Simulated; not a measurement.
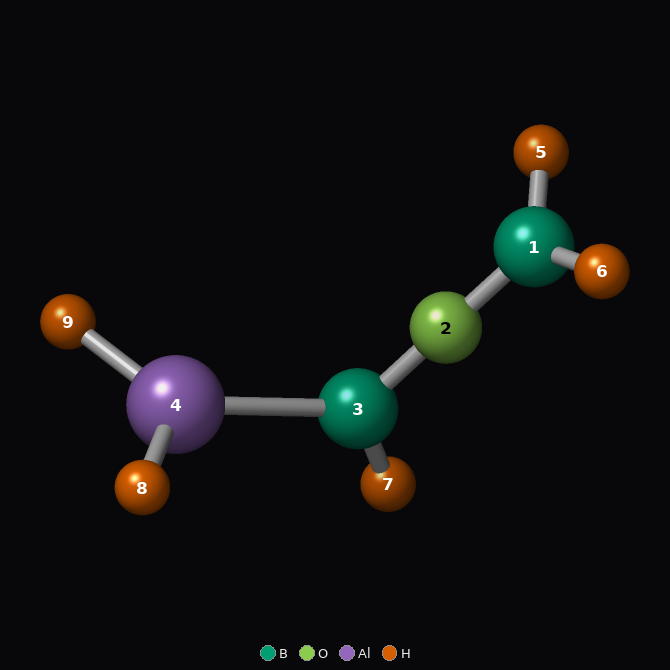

The geometry was computed by an optimisation with PBE0-D4/def2-TZVP. No frequency run is at hand to confirm it as a minimum.

How are the neighbours of atom 3 arranged?

Answer. B3 has 3 neighbours (O2 at 1.34, Al4 at 2.15, H7 at 1.21 Å); the arrangement is trigonal planar.

Describe the coordination of atom 4.

Answer. Al4 has 3 neighbours (B3 at 2.15, H8 at 1.59, H9 at 1.59 Å); the arrangement is trigonal planar.

Describe the coordination of atom 1.

Answer. B1 has 3 neighbours (O2 at 1.33, H5 at 1.20, H6 at 1.20 Å); the arrangement is trigonal planar.

Describe the coordination of atom 2.

Answer. O2 has 2 neighbours (B1 at 1.33, B3 at 1.34 Å); the arrangement is linear.

Time and hardware: the PBE0-D4/def2-TZVP relaxation behind this (9 atoms in its input) took 2.5 min (wall time) on 2 threads of Intel Xeon Platinum 8259CL. The host was shared, so the time is rough. The program was a development build.
